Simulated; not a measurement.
Run report: C2H3Si, single-point calculation

The run: single-point calculation of C2H3Si, multiplicity 2. Method and program: SVWN5/def2-SVP, UKS.

The geometry was optimised with PBE0/def2-SVP.

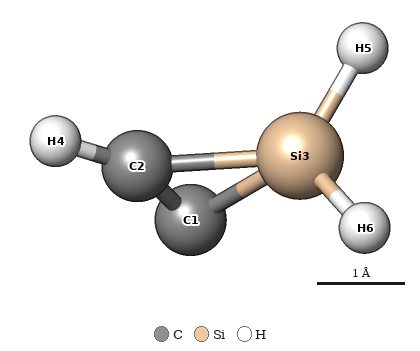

The structure as given in the input (ball-and-stick view, seen at a tilt; atoms are numbered from 1 in the order of the input). Bond lengths as drawn: C–C 1.30 Å, C–H 1.09 Å, C–Si 1.84 to 1.89 Å and H–Si 1.49 Å.

## Input
```yaml
crystal:
  periodic: [false, false, false]
  atoms:
    - symbol: C
      position_ang: [-0.379458, -0.840086, 0.162239]
    - symbol: C
      position_ang: [0.807171, -0.409523, 0.486079]
    - symbol: Si
      position_ang: [-0.196545, 0.887893, -0.449830]
    - symbol: H
      position_ang: [1.764953, -0.613448, 0.967155]
    - symbol: H
      position_ang: [-0.830854, 2.027812, 0.261713]
    - symbol: H
      position_ang: [0.065133, 1.172753, -1.884556]
basis:
  gaussian:
    orbitals: def2-SVP
magnetization:
  spin_polarized: true
  initial_magnetization: 1
hamiltonian:
  xc: {name: SVWN5}
```

Machine: 1 thread of Arm Neoverse V2, 24 GiB of memory available, shared host.

Run as:
```bash
dft run molecule.yaml --threads 1 --pin off --max-ram 3480MiB --events-out events.jsonl --progress --plain --runs-dir runs
```

## Output
```
Functional definition: SVWN5
  name "SVWN5"
  exchange = slater_x
  correlation = vwn5_c
686 factors; their error is unknown
mean field evaluation 1: about -9933.7812 eV, gradient 3.4e1 eV
mean field evaluation 2: about -9906.8059 eV, gradient 7.1e1 eV
mean field evaluation 4: about -9939.7104 eV, gradient 1.4e1 eV
mean field evaluation 8: about -9940.7973 eV, gradient 1.2e-1 eV
mean field evaluation 16: about -9940.7506 eV, gradient 8.2e-5 eV
mean field -9940.75063087 eV, -365.3158476018 hartree, gradient 1.6e-5 eV, S^2 0.753474; 0 other end points of the search recorded, 0 dependent functions left out
reference -9940.75065697 eV, -365.3158485607 hartree; 15, 14 occupied and 46, 47 virtual orbitals, 686 factors
Total energy: -9940.75065697 eV, -365.3158485607 hartree
```

## Results in brief

```tsv
quantity	value
outcome	converged
total energy	−365.315849 hartree
basis functions	61
⟨S²⟩	0.753
SCF solution under orbital rotations	stable
wall time	0.91 s
peak memory	0.089 GiB
```
